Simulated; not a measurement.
# Layer-resolved density of states of B/Cu(111)

The density of states of B/Cu(111), projected onto the atoms of each layer (PBE, 6 × 6 k-points in the plane). Symbols along the top name the layers, the dashed line is the Fermi level. The brightest or darkest 1 % of values share one colour.

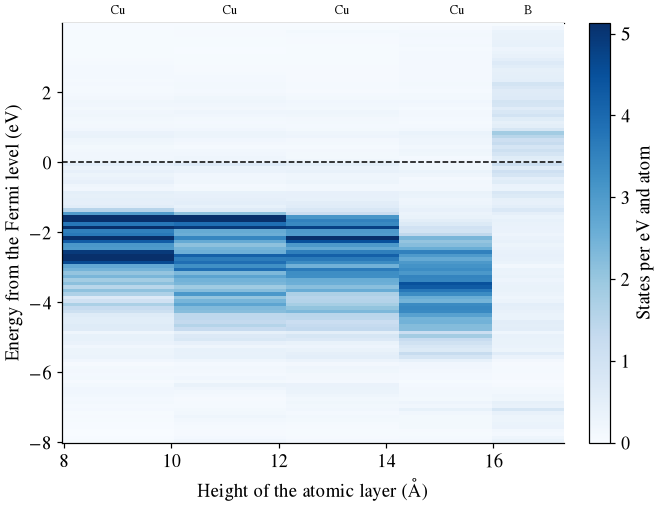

Within 1 eV of the Fermi level the B layer at 16.6 Å has the most states, 0.88 per eV and atom, and the Cu layer at 15.3 Å the fewest, 0.22. There is one B atom to 11.3 Å² of surface. B sits on the upper face alone, in fcc hollows; whether it would rather sit elsewhere isn't told here. The lower face is bare.

Values given without a source come from calculations.

Run time: 3.2 min on 4 threads of Intel Xeon Platinum 8488C (Sapphire Rapids), shared host (relaxation of atoms and DOS, PBE, Cu8B, 18 atoms, k-mesh 6×6×1, cutoff 420 eV).
